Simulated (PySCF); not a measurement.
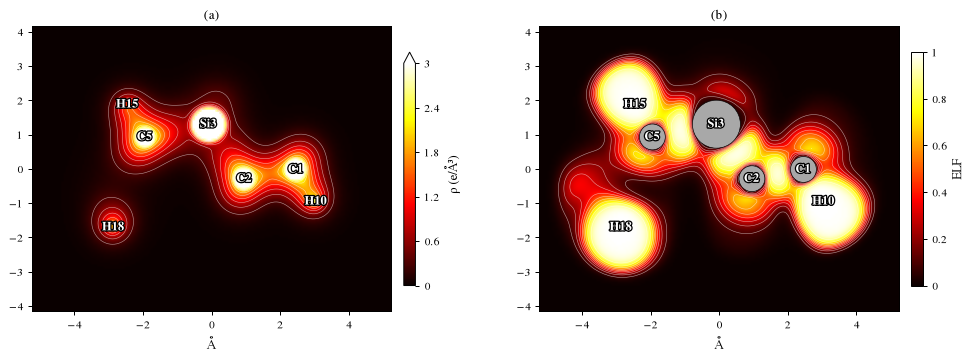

C5H10F2Si. (a) total electron density; (b) electron localisation function on the plane of atoms C1, C2 and Si3. Grey discs cover the atomic cores in the ELF map.

Geometry: GFN2-xTB.

Computed with CAM-B3LYP/def2-SVPD, SCF density, gas phase in PySCF 2.14.0.

```xyz
18

C    -2.8439   -0.0144    0.2373
C    -1.3878    0.3729   -0.0170
Si   -0.2605   -1.1285   -0.2886
F    -0.8147   -1.9377   -1.5793
C     1.5173   -0.6041   -0.7480
C     2.1936    0.1349    0.3480
C     2.4876    1.4196    0.2915
F     3.0770    2.0604    1.3221
H    -2.9321   -0.6002    1.1490
H    -3.4674    0.8721    0.3385
H    -3.2280   -0.6114   -0.5861
H    -1.0259    0.9696    0.8217
H    -1.3474    1.0225   -0.8949
H    -0.3010   -2.1176    0.7807
H     2.0891   -1.5035   -0.9795
H     1.4990    0.0104   -1.6488
H     2.4364   -0.4223    1.2412
H     2.2998    2.0835   -0.5396
```

Describe what can be read from this map.

- The plane passes through C, Si and H nuclei.
- C–Si (1.90 Å): ρ is about 0.97 e/Å³ halfway; the ELF peaks at about 1 between the atoms, as expected for a shared electron pair.
- C–H (1.09 Å): ρ is about 2 e/Å³ halfway; the ELF climbs to about 1 towards the hydrogen, as it does in any bond to H: an ordinary covalent bond to hydrogen.
- C–C (1.53 Å): ρ at the midpoint is about 1.6 e/Å³; the ELF peaks at about 0.95 between the atoms (localised, covalent bonding).

Time and hardware: the TDDFT CAM-B3LYP/def2-SVPD run behind this (18 atoms in its input) took 84 s (wall time) on one thread of Arm Neoverse V2, with a peak memory of 1.1 GiB. The host was shared with other jobs, which can slow a run.
